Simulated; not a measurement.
Consider Cs$_{3}$P$_{3}$O.

```
CELL_PARAMETERS angstrom
7.04307 0.00000 0.00000
0.00000 7.04307 0.00000
0.00000 0.00000 7.04307
ATOMIC_POSITIONS crystal
Cs 0.50000 0.50000 0.00000
Cs 0.00000 0.50000 0.50000
Cs 0.50000 0.00000 0.50000
P 0.50000 0.00000 0.00000
P 0.00000 0.50000 0.00000
P 0.00000 0.00000 0.50000
O 0.50000 0.50000 0.50000
```

Space group Pm-3m; a structure generated by program, which may or may not match a known phase; the SCF solution may not be the lowest one; spin-polarised.

Computed with an electronic-structure code, DFT PBE, scalar-relativistic, plane waves, PAW.

Q: What can the converged valence pseudo-density, electron localisation function and spin density tell about the bonding?

A: Cs–O (3.52 Å): the density is about 0.05 e/Å³ at the midpoint; the ELF is about 0.05 at the midpoint: no localised pair shows between them.
The largest spin moments sit on P: +1.8 μB (×3); O: +1.0 μB in one cell of 7 atoms, with smaller moments on Cs (up to +0.07 μB): parallel main moments (a ferromagnetic arrangement) in this solution. The cell of the calculation (7 atoms) carries 8.0 μB of net spin moment.

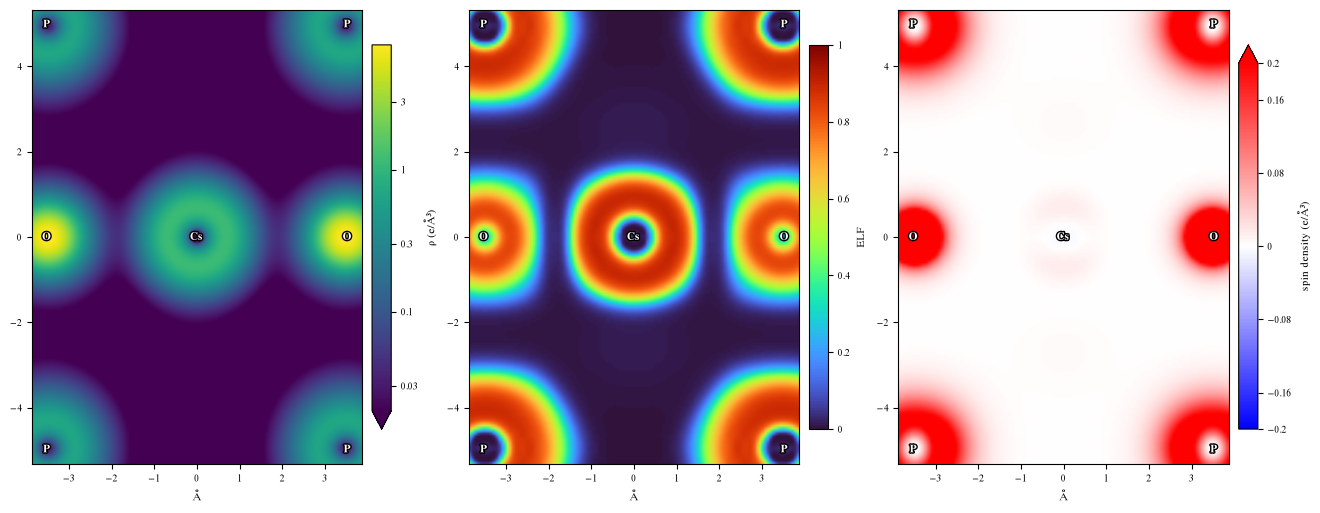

Computed valence pseudo-density, electron localisation function and spin density on the (110) plane of the conventional cell, in this order. 

The density is the valence pseudo-density of a PAW calculation; it isn't the true density close to the nuclei.

Run time: the PBE cell relaxation behind this (7 atoms in its input) needed 7.6 min on one thread of Arm Neoverse V2, with a peak memory of 0.95 GiB. Command: `dft run input.yaml --threads 1 --pin off --max-ram 2048MiB --backend cpu --events-out ev --progress --plain --runs-dir out`. The host was shared with other jobs. The program was a development build.
